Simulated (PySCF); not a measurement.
# Be²⁺: atomic calculation

- system: Be²⁺, configuration 1s2, multiplicity 1.
- method: unrestricted PBE0, STO-3G, non-relativistic, point nucleus (PySCF)

Log (extracts):
```
damping factor = 0
level_shift factor = 0
DIIS = <class 'pyscf.scf.diis.CDIIS'>
diis_start_cycle = 1
diis_space = 10
diis_damp = 0
SCF conv_tol = 1e-09
SCF conv_tol_grad = None
number electrons alpha = 1  beta = 1
XC functionals = PBE0
    C. Adamo and V. Barone.,  J. Chem. Phys. 110, 6158 (1999)
    M. Ernzerhof and G. E. Scuseria.,  J. Chem. Phys. 110, 5029 (1999)
cycle= 1 E= -13.4525383231018  delta_E= -0.000247  |g|= 0.000231  |ddm|= 0.0118
cycle= 2 E= -13.4525383357293  delta_E= -1.26e-08  |g|= 1.51e-06  |ddm|= 8.46e-05
cycle= 3 E= -13.4525383357299  delta_E= -5.45e-13  |g|= 6.7e-12  |ddm|= 5.56e-07
converged SCF energy = -13.4525383357299  <S^2> = 8.8817842e-16  2S+1 = 1
```

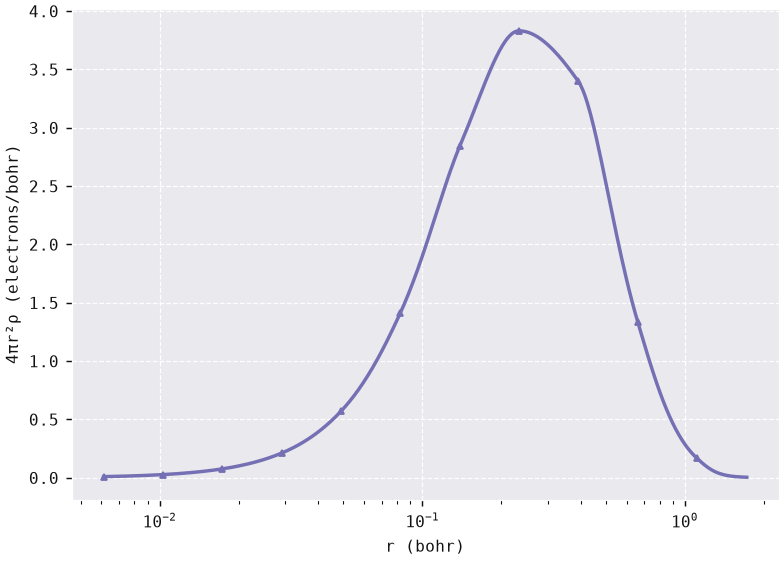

Fig. 1: Spherically averaged radial density 4πr²ρ of the mean field; markers are the stored points, which are sparse, and the line is a monotone interpolation between them. The largest stored value is 3.83 electrons/bohr at r = 0.23 bohr. Root-mean-square radii of the shells: 1s 0.483 bohr.

Input file:
```python
from pyscf import gto, scf, dft, mp, cc
import basis_set_exchange as bse
mol = gto.M(atom="Be 0 0 0", charge=2, spin=0, symmetry="D2h",
            basis=gto.basis.parse(bse.get_basis("STO-3G", elements=["Be"], fmt="nwchem", header=False)))
mf = dft.UKS(mol, xc="PBE0")
mf.irrep_nelec = {'Ag': (1, 1)}
mf.kernel()
```

The script is an equivalent of what the driver set up; the driver started from orbitals of its own, so the log can be shorter than this script's would be, and it computed the properties (radii, ⟨L²⟩, response) afterwards. It held the occupations shell by shell, which the script's counts by irreducible representation don't always enforce.

Launched within a batch (the task file carries these settings):
```bash
OMP_NUM_THREADS=1 python <driver script> TASK.json OUT
```

What the run reported:

| quantity | value |
| --- | --- |
| outcome | converged |
| total energy | −13.452538 hartree |
| kinetic energy | 13.177528 hartree |
| SCF iterations | 3 |
| hardware | 1 thread of Arm Neoverse N1, 23 GiB of memory available, shared host |

What is odd here:

This input holds a deliberate oddity: minimal basis. The program ran to the end. Its numbers are those of this setting; this run alone doesn't show how far the oddity moves them.

Cost: the PySCF run behind this took 0.03 s (wall time) on one thread of Arm Neoverse N1. The machine was shared with other jobs, which can slow a run. Work shared with other runs, such as the integrals, isn't counted.
